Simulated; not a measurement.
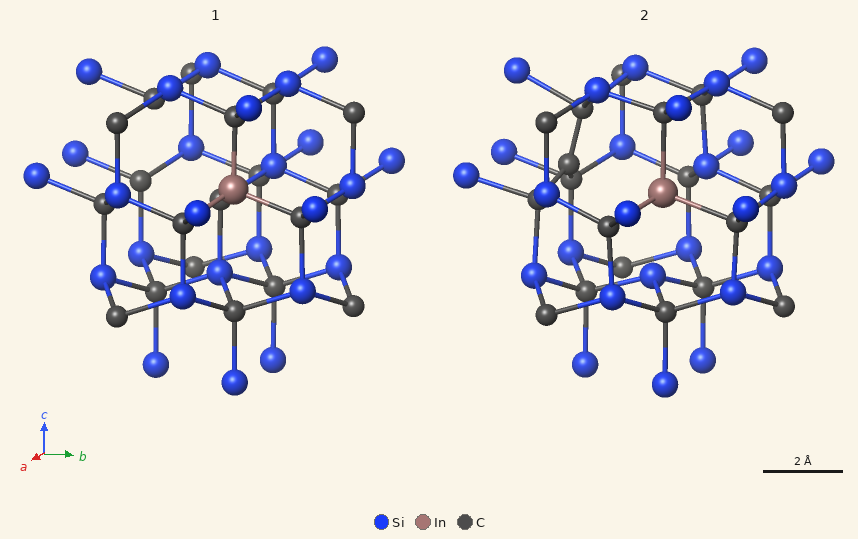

Two geometries of a defect cell of composition Si$_{46}$InC$_{48}$ (cell charge +1), drawn at one scale. One is the start of a relaxation, the other its converged end. A ball-and-stick model of the atoms within 5.0 Å of the atom that moves most (axes of the cell of the calculation (origin shifted)), seen slightly off an axis.

Theory: DFT, PBEsol, PAW, plane waves. Set-up: plane-wave cutoff 420 eV; k-point mesh 1 × 1 × 1; mesh shifted by (0.25, 0.25, 0.25); collinear spin; atoms relaxed in a fixed cell; force threshold 0.03 eV/Å; at most 80 steps.

Q: Which one is relaxed?

A: Structure 2 is the relaxed one. After 25 geometry steps the energy has fallen by 10.292 eV per cell of the calculation. The largest force component goes from 5.8 to 0.018 eV/Å. The largest move is that of a C atom, 2.30 Å along [0 −3 1]. By element the largest moves are C 2.30 Å, In 0.33 Å, Si 0.14 Å. The lattice vectors keep their values. Among the contacts that change: C–Si 1.900 → 3.574 Å, C–Si 1.910 → 3.562 Å, C–C 3.083 → 1.530 Å, C–C 3.055 → 1.530 Å. New bonds form: C–C (3.04 → 1.53 Å), C–C (3.05 → 1.53 Å), C–C (3.08 → 1.53 Å). Bonds break: C–In (1.86 → 3.18 Å), C–Si (1.90 → 3.57 Å), C–Si (1.91 → 3.56 Å). Among the angles between lasting bonds that change: C–In–C 109.1° → 99.1°, Si–C–In 111.0° → 101.1°, Si–C–Si 112.2° → 103.7°. The program noted that the starting moments weren't kept.

Limits of the set-up: the cell is charged, on a uniform background, and energies carry no finite-size correction.

The run behind this (95 atoms in its input, 3 SCF iterations) needed 50 s (wall time) on one NVIDIA GB300 GPU, with 8 threads of Arm Neoverse V2. The command was `dft run in.yaml --threads 8 --pin off --max-ram 118750MiB --runs-dir r --events-out ev --progress --plain --backend cuda --devices 0,`. The host was shared with other jobs. The program was a development build.
